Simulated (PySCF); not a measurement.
## NMR shielding calculation, with input and output: C3H5FS

- system: C3H5FS
- method: GIAO revPBE/pcSseg-1 NMR shielding, non-relativistic, gas phase (PySCF 2.14.0)

Some settings of this run were made unusual or wrong on purpose. The geometry comes from this level: GFN2-xTB. Figures and captions count atoms from 1; the log counts them from 0 in places.

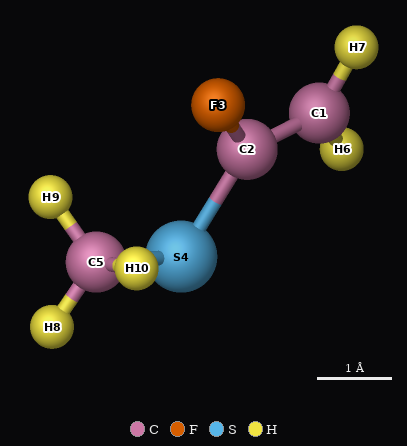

The input geometry (ball-and-stick view, seen at a tilt; atoms are numbered from 1 in the order of the input). Bond lengths as drawn: C–C 1.32 Å, C–F 1.34 Å, C–H 1.07 to 1.09 Å and C–S 1.76 to 1.82 Å.

## Input
```
{"job": {"kind": "nmr", "xc": "revPBE", "basis": "pcSseg-1", "pop": false, "scf": {"aux": "cc-pvdz-ri", "max_cycle": 55}}, "charge": 0, "multiplicity": 1}
C      2.120488    -0.145707    -0.171288
C      0.874189     0.008982     0.242611
F      0.605924     0.520511     1.457175
S     -0.557609    -0.414430    -0.697927
C     -1.879695     0.051976     0.460839
H      2.319495    -0.554650    -1.141938
H      2.948665     0.133146     0.453536
H     -2.811462    -0.177714    -0.045183
H     -1.819215     1.114442     0.676322
H     -1.791898    -0.531902     1.372088
```

The first line tells a small driver script what to run in PySCF; the rest is the geometry in Å.

Launch command:
```bash
OMP_NUM_THREADS=1 python <driver script> task.json out
```

## What the program printed
```
final grid: 83840 points
cycle   1  E = -615.1428850469  dE =  4.629e-01  |g| = 5.828e-01  |ddm| = 2.906e+00
cycle   2  E = -614.9604082279  dE =  1.825e-01  |g| = 1.034e+00  |ddm| = 1.126e+00
cycle   3  E = -615.2026195320  dE = -2.422e-01  |g| = 2.157e-01  |ddm| = 8.973e-01
cycle   4  E = -615.2155030053  dE = -1.288e-02  |g| = 5.729e-02  |ddm| = 2.474e-01
cycle   5  E = -615.2159678636  dE = -4.649e-04  |g| = 3.026e-02  |ddm| = 6.885e-02
cycle   6  E = -615.2161529518  dE = -1.851e-04  |g| = 4.656e-03  |ddm| = 2.804e-02
cycle   7  E = -615.2161570350  dE = -4.083e-06  |g| = 2.668e-03  |ddm| = 7.967e-03
cycle   8  E = -615.2161588834  dE = -1.848e-06  |g| = 3.344e-04  |ddm| = 3.076e-03
cycle   9  E = -615.2161589112  dE = -2.776e-08  |g| = 9.784e-05  |ddm| = 4.443e-04
cycle  10  E = -615.2161589130  dE = -1.770e-09  |g| = 5.348e-05  |ddm| = 1.496e-04
cycle  11  E = -615.2161589137  dE = -7.631e-10  |g| = 8.770e-06  |ddm| = 5.809e-05
converged SCF energy = -615.2161589137

GIAO shielding tensors (ppm)
atom      isotropic    diamagn.    paramagn.     s11        s22        s33       span
  0 C       98.238     254.632    -156.394      3.576    135.020    156.118    152.542
  1 C       13.314     254.758    -241.444    -76.904     57.333     59.512    136.417
  2 F      244.212     475.780    -231.568    150.731    253.882    328.024    177.293
  3 S      461.194    1057.097    -595.904    302.049    347.273    734.260    432.211
  4 C      164.749     249.255     -84.506    153.668    160.172    180.406     26.738
  5 H       27.526      31.201      -3.675     25.208     25.540     31.830      6.622
  6 H       26.931      29.521      -2.589     23.084     25.452     32.258      9.174
  7 H       30.034      28.871       1.164     25.683     27.095     37.324     11.641
  8 H       29.201      30.012      -0.811     24.216     27.355     36.033     11.818
  9 H       29.207      29.799      -0.593     24.226     27.351     36.043     11.817
```

## Outcome

- outcome: converged
- total energy: −615.216159 hartree
- HOMO: −5.19 eV
- LUMO: −0.45 eV
- dipole moment: 1.05 D
- isotropic shielding, C: 13.3 to 164.7 ppm
- isotropic shielding, F: 244.2 ppm
- isotropic shielding, S: 461.2 ppm
- isotropic shielding, H: 26.9 to 30.0 ppm
- hardware: 1 CPU thread, shared host
- wall time: 6.6 s
- peak memory: 0.44 GiB

Some settings of this run were drawn to be unusual or wrong. It converged; results that depend on the unusual settings are not reference values.

Hardware: one thread of Arm Neoverse V1. The machine was shared with other jobs.
